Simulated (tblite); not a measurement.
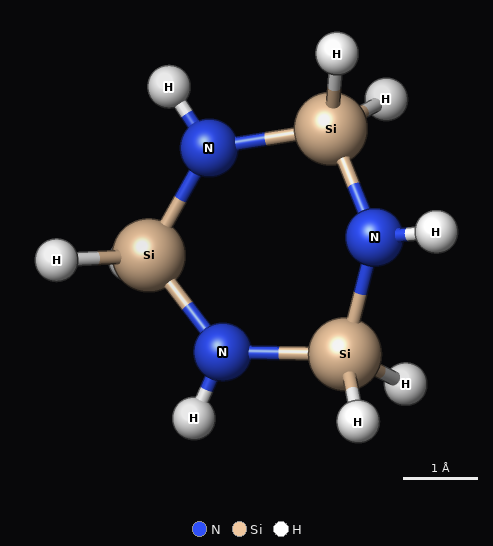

Figure 1. The starting structure (ball-and-stick view, seen at a tilt). Bond lengths as drawn: H–N 1.00 to 1.01 Å, H–Si 1.47 to 1.48 Å and N–Si 1.73 Å.

**Saddle-point search, with input and output: Si3N3H9**

The run: saddle-point search of Si3N3H9. Method and program: GFN2-xTB saddle search (eigenvector following) and harmonic vibrations, gas phase (tblite 0.8.0).

## The program's output
```
step      E/eV     max force
  0    -508.67454   0.0412
  1    -508.67780   0.1329
  2    -508.67679   0.0288
  3    -508.67811   0.0589
  4    -508.67774   0.0132
  5    -508.67846   0.0124
  6    -508.67898   0.0115
  7    -508.67932   0.0457
  8    -508.67920   0.0070
  9    -508.67942   0.0119
 10    -508.67958   0.0162
 11    -508.67968   0.0093
 12    -508.67970   0.0226
 13    -508.67977   0.0271
 14    -508.67970   0.0153
 15    -508.67976   0.0385
 16    -508.67970   0.0067
 17    -508.67970   0.0139
 18    -508.67968   0.0224
 19    -508.67974   0.0232
 20    -508.67979   0.0261
 21    -508.67989   0.0104
 22    -508.68012   0.0246
 23    -508.68049   0.0441
 24    -508.68112   0.0278
 25    -508.68203   0.0726
 26    -508.68147   0.0093
 27    -508.68188   0.0167
 28    -508.68240   0.0183
 29    -508.68309   0.0206
 30    -508.68366   0.0592
 31    -508.68330   0.0082
 32    -508.68354   0.0073
 33    -508.68382   0.0112
 34    -508.68428   0.0122
 35    -508.68486   0.0234
 36    -508.68547   0.0112
 37    -508.68617   0.0195
 38    -508.68631   0.0268
 39    -508.68713   0.0292
 40    -508.68819   0.0340
 41    -508.68903   0.0168
 42    -508.68988   0.0333
 43    -508.69039   0.0484
 44    -508.69074   0.0291
 45    -508.68997   0.1782
 46    -508.69088   0.0055
 47    -508.69087   0.0017
lowest wavenumbers (cm-1): -12.1 74.8 85.2 246.5 247.4 296.8
```

## Trajectory as extended XYZ (Å, eV, eV/Å), 7 of the 12 frames kept, from step=0 to step=47
```
15
Properties=species:S:1:pos:R:3:forces:R:3 step=0 energy=-508.67454
N     1.2373    0.9810    0.3060   -0.0100  -0.0010  -0.0400
Si    1.6263   -0.6990    0.3885    0.0160   0.0020  -0.0030
N     0.1579   -1.5907    0.2296   -0.0200   0.0050   0.0150
Si   -1.3959   -1.0743   -0.3170    0.0070  -0.0060   0.0040
N    -1.4920    0.6233   -0.0219    0.0020  -0.0100  -0.0140
Si   -0.2147    1.7705   -0.1929    0.0160  -0.0050  -0.0030
H     2.0347    1.5886    0.3837   -0.0030   0.0120   0.0250
H     2.2272   -0.9855    1.6991   -0.0140  -0.0040   0.0000
H     2.5556   -1.0500   -0.7022    0.0040  -0.0130   0.0020
H     0.2459   -2.5791    0.3908    0.0080   0.0140  -0.0120
H    -1.5565   -1.3811   -1.7507   -0.0040  -0.0060   0.0010
H    -2.4320   -1.7334    0.4847   -0.0030   0.0050   0.0130
H    -2.4203    1.0079   -0.0114    0.0130   0.0030   0.0030
H    -0.4861    2.8990    0.7051   -0.0090  -0.0170   0.0080
H    -0.0874    2.2228   -1.5913   -0.0020   0.0190   0.0000
15
Properties=species:S:1:pos:R:3:forces:R:3 step=8 energy=-508.67920
N     1.2385    0.9823    0.3119    0.0020   0.0020  -0.0020
Si    1.6321   -0.6967    0.3703    0.0000   0.0000   0.0000
N     0.1617   -1.5874    0.2217   -0.0010  -0.0020  -0.0010
Si   -1.4068   -1.0865   -0.2942   -0.0010   0.0010   0.0010
N    -1.4843    0.6260   -0.1002   -0.0020   0.0010  -0.0030
Si   -0.2046    1.7787   -0.1985   -0.0010   0.0000   0.0010
H     2.0143    1.5963    0.4912   -0.0030  -0.0030  -0.0020
H     2.2425   -0.9976    1.6732   -0.0020   0.0010   0.0000
H     2.5494   -1.0429   -0.7320    0.0010  -0.0010   0.0020
H     0.2641   -2.5800    0.3457    0.0000   0.0030  -0.0030
H    -1.6269   -1.4734   -1.7008   -0.0020  -0.0010   0.0040
H    -2.4174   -1.6904    0.5835    0.0030   0.0020   0.0010
H    -2.4104    1.0154   -0.1294    0.0060  -0.0020  -0.0030
H    -0.5046    2.8729    0.7335    0.0000  -0.0030   0.0010
H    -0.0475    2.2834   -1.5759   -0.0010   0.0020   0.0040
15
Properties=species:S:1:pos:R:3:forces:R:3 step=17 energy=-508.67970
N     1.2415    0.9810    0.3056    0.0020   0.0050  -0.0020
Si    1.6339   -0.6984    0.3589   -0.0020   0.0040   0.0000
N     0.1601   -1.5868    0.2362   -0.0040  -0.0030  -0.0020
Si   -1.4097   -1.0946   -0.2839    0.0030  -0.0040   0.0010
N    -1.4781    0.6250   -0.1642   -0.0010  -0.0010  -0.0010
Si   -0.2041    1.7879   -0.1810    0.0080   0.0000   0.0020
H     2.0190    1.5935    0.4843   -0.0110  -0.0080  -0.0030
H     2.2619   -1.0005    1.6533   -0.0010   0.0000  -0.0010
H     2.5355   -1.0455   -0.7560   -0.0010   0.0010   0.0020
H     0.2606   -2.5775    0.3766   -0.0010   0.0080  -0.0020
H    -1.6503   -1.5331   -1.6719    0.0010   0.0020   0.0050
H    -2.4123   -1.6626    0.6279    0.0040   0.0020  -0.0030
H    -2.4004    1.0143   -0.2560    0.0010  -0.0010   0.0000
H    -0.5209    2.8353    0.7999    0.0010  -0.0030  -0.0030
H    -0.0366    2.3621   -1.5297    0.0000  -0.0020   0.0050
15
Properties=species:S:1:pos:R:3:forces:R:3 step=25 energy=-508.68203
N     1.2701    0.9657    0.1345    0.0300  -0.0040  -0.0010
Si    1.6278   -0.7065    0.3787    0.0140   0.0500   0.0000
N     0.1411   -1.5777    0.3055   -0.0020   0.0120  -0.0050
Si   -1.3925   -1.0953   -0.3200   -0.0060   0.0040  -0.0020
N    -1.4810    0.6213   -0.1710   -0.0120  -0.0150  -0.0020
Si   -0.2194    1.7964   -0.1352    0.0440  -0.0060   0.0100
H     2.0756    1.5691    0.1773   -0.0570  -0.0440  -0.0090
H     2.2156   -0.9203    1.7117   -0.0110   0.0070  -0.0210
H     2.5556   -1.1488   -0.6801   -0.0140   0.0080   0.0200
H     0.2215   -2.5564    0.5186    0.0000  -0.0170   0.0050
H    -1.5412   -1.5076   -1.7283    0.0010   0.0030   0.0070
H    -2.4414   -1.6904    0.5188    0.0060   0.0030  -0.0060
H    -2.4058    1.0061   -0.2570    0.0040  -0.0030   0.0010
H    -0.4953    2.7314    0.9667    0.0020  -0.0010   0.0030
H    -0.1307    2.5131   -1.4202    0.0000   0.0030   0.0000
15
Properties=species:S:1:pos:R:3:forces:R:3 step=29 energy=-508.68309
N     1.2720    0.9612    0.1112    0.0100  -0.0100  -0.0010
Si    1.6252   -0.7027    0.4043   -0.0010   0.0030   0.0010
N     0.1535   -1.5899    0.2484    0.0120   0.0010   0.0010
Si   -1.3957   -1.0899   -0.3232    0.0020   0.0040   0.0000
N    -1.4830    0.6207   -0.1161   -0.0080   0.0020  -0.0020
Si   -0.2174    1.7924   -0.1500    0.0000  -0.0040   0.0010
H     2.0784    1.5621    0.1369   -0.0090  -0.0090  -0.0070
H     2.1426   -0.8930    1.7703   -0.0100   0.0050  -0.0160
H     2.6119   -1.1507   -0.5960   -0.0110   0.0040   0.0170
H     0.2440   -2.5776    0.4138   -0.0010   0.0100  -0.0020
H    -1.5706   -1.4656   -1.7383    0.0010   0.0020   0.0020
H    -2.4309   -1.7034    0.5188    0.0000   0.0000  -0.0020
H    -2.4111    1.0060   -0.1515    0.0160  -0.0070   0.0020
H    -0.4726    2.7597    0.9284    0.0010  -0.0030   0.0020
H    -0.1464    2.4707   -1.4569   -0.0020   0.0020   0.0040
15
Properties=species:S:1:pos:R:3:forces:R:3 step=38 energy=-508.68631
N     1.2749    0.9488    0.0278   -0.0020   0.0010  -0.0050
Si    1.6231   -0.7022    0.3872   -0.0110  -0.0200   0.0030
N     0.1314   -1.5686    0.3427    0.0090  -0.0060   0.0000
Si   -1.3838   -1.0976   -0.3359    0.0080   0.0040   0.0020
N    -1.4813    0.6202   -0.2024   -0.0010   0.0130  -0.0030
Si   -0.2225    1.7964   -0.0999   -0.0210  -0.0040  -0.0010
H     2.0870    1.5406   -0.0120    0.0050   0.0020  -0.0080
H     2.1885   -0.8550    1.7377   -0.0060   0.0030  -0.0040
H     2.5661   -1.1914   -0.6342   -0.0040   0.0000   0.0100
H     0.2011   -2.5381    0.6010   -0.0020   0.0260  -0.0060
H    -1.4914   -1.5161   -1.7455    0.0020   0.0020   0.0050
H    -2.4509   -1.6945    0.4776    0.0010   0.0000  -0.0020
H    -2.4055    1.0037   -0.3050    0.0230  -0.0090   0.0030
H    -0.4681    2.6376    1.0840    0.0030  -0.0100  -0.0050
H    -0.1685    2.6163   -1.3230   -0.0030  -0.0030   0.0130
15
Properties=species:S:1:pos:R:3:forces:R:3 step=47 energy=-508.69087
N     1.2793    0.9390   -0.0840    0.0010   0.0000   0.0000
Si    1.6217   -0.6896    0.3706    0.0000   0.0000   0.0000
N     0.1131   -1.5253    0.4169    0.0010   0.0000   0.0000
Si   -1.3803   -1.1013   -0.3373    0.0010  -0.0010   0.0000
N    -1.4609    0.6225   -0.3532    0.0010   0.0000   0.0000
Si   -0.2253    1.7827   -0.0279    0.0010   0.0000   0.0000
H     2.0894    1.5165   -0.2269   -0.0010  -0.0010   0.0000
H     2.2076   -0.7853    1.7174   -0.0010   0.0000  -0.0010
H     2.5382   -1.2376   -0.6424   -0.0010   0.0010   0.0010
H     0.1626   -2.4657    0.7683    0.0000   0.0000   0.0000
H    -1.4626   -1.6104   -1.7173    0.0000   0.0000   0.0000
H    -2.4612   -1.6480    0.4947    0.0000   0.0000   0.0000
H    -2.3623    1.0069   -0.5763   -0.0010   0.0010   0.0000
H    -0.4568    2.4001    1.2895    0.0000   0.0000   0.0000
H    -0.2023    2.7955   -1.0920    0.0000   0.0000   0.0000
```

This output came from the following input.

## Input file
```
{"job": {"xc": "GFN2-xTB", "basis": "xTB", "kind": "saddle"}, "charge": 0, "multiplicity": 1}
N      1.237313     0.980966     0.305967
Si     1.626287    -0.699020     0.388482
N      0.157939    -1.590668     0.229582
Si    -1.395875    -1.074335    -0.317034
N     -1.491976     0.623344    -0.021917
Si    -0.214668     1.770452    -0.192866
H      2.034695     1.588629     0.383722
H      2.227224    -0.985541     1.699086
H      2.555580    -1.050009    -0.702202
H      0.245864    -2.579139     0.390770
H     -1.556502    -1.381077    -1.750738
H     -2.432014    -1.733370     0.484723
H     -2.420326     1.007939    -0.011407
H     -0.486102     2.898984     0.705099
H     -0.087438     2.222845    -1.591266
```

The first line tells a small driver script what to run in tblite; the rest is the geometry in Å.

Launched with:
```bash
OMP_NUM_THREADS=1 python <driver script> task.json out
```

## Key numbers

| quantity | value |
| --- | --- |
| outcome | converged |
| total energy | −508.6909 eV |
| point group | C2 |
| hardware | 1 CPU thread, shared host |
| wall time | 6.8 s |
| peak memory | 0.19 GiB |

Hardware: one thread of Arm Neoverse V2. The machine was shared with other jobs.
